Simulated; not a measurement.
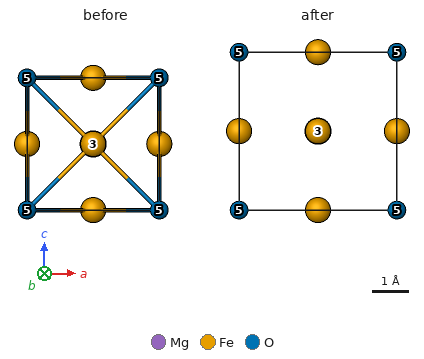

The structure of a crystal of MgFe$_{3}$O (a generated structure, set up in Pm-3m) (coarse preliminary run) before (left) and after (right) a relaxation, at one scale.

A ball-and-stick model of the cell of the calculation, seen along the b axis.

Theory: DFT PBE, scalar-relativistic, plane waves, PAW. Settings: plane-wave cutoff 420 eV; k-point mesh 4 × 4 × 4; occupations gaussian; smearing width 0.1 eV; collinear spin; cell and atoms relaxed; force threshold 0.04 eV/Å; at most 70 steps.

Question: Describe what moved and what it gained.

Answer: Over 7 accepted moves (9 points after the start) the energy falls by 1159 meV per atom. All forces vanish by symmetry, so only the cell relaxes. The pressure goes from 81.20 to 0.35 GPa. The SCF was repeated twice at an unchanged geometry on a basis and grid sized afresh for the cell, which shifted the energy by 98.5 meV per atom at most. The atoms keep their places relative to the cell (all moves are under 0.005 Å). The drawn cell changes as follows: a = b = c 3.761 → 4.490 Å (+19.4 %); the volume changes by +70.2 %. Some distances before and after: Fe–O 2.659 → 3.175 Å, Fe–Mg 1.880 → 2.245 Å. The space group stays Pm-3m (No. 221).

Limits of the set-up: the k-point mesh may be coarse for a cell with partly filled bands; without a dispersion correction the spacing of layers or molecules that only dispersion holds together is unreliable.

The PBE cell relaxation behind this (5 atoms in its input) took 1.7 min of wall time on one thread of AMD EPYC (Zen 3), with a peak memory of 0.42 GiB. Command: `dft run input.yaml --threads 1 --pin off --max-ram 2560MiB --backend cpu --events-out ev --progress --plain --runs-dir out`. The host was shared, so the time is rough. The program was a development build.
